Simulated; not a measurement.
```xyz
8
charge 0, multiplicity 1
C    -0.0351    1.0036   -0.5646
Ga   -0.1616   -0.8998   -0.1031
O     0.2785   -1.4280    1.5539
H     0.7254    1.1522   -1.3356
H     0.2254    1.6161    0.2996
H    -0.9835    1.3607   -0.9730
H    -0.6069   -2.0895   -1.0090
H     0.5578   -0.7153    2.1318
```

Describe the molecule in this file.

It has 8 atoms: 1 carbon, 5 hydrogen, 1 gallium and 1 oxygen (CH5GaO). Coordination: 1 C tetrahedral; 1 Ga trigonal planar; 1 O bent.

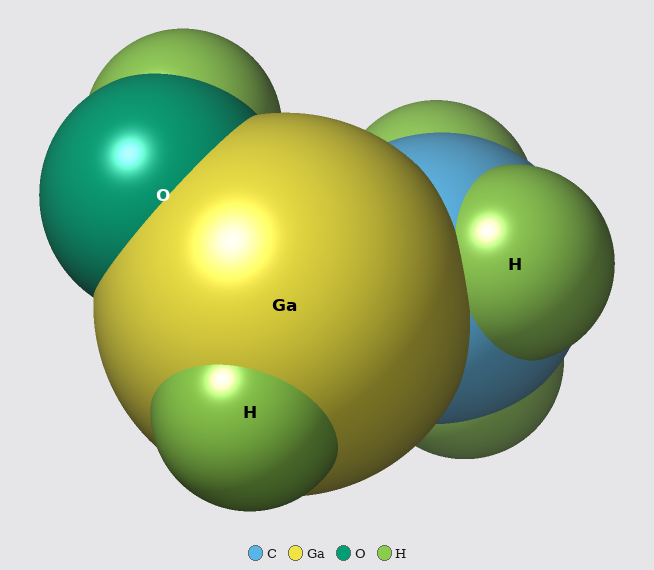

Figure made from data computed with an electronic-structure code.

A run of the CCSD(T)/def2-TZVPP calculation behind this (8 atoms in its input) took 57 s (wall time) on 2 threads of Intel Xeon Platinum 8259CL. The host was shared, and the program was a development build.
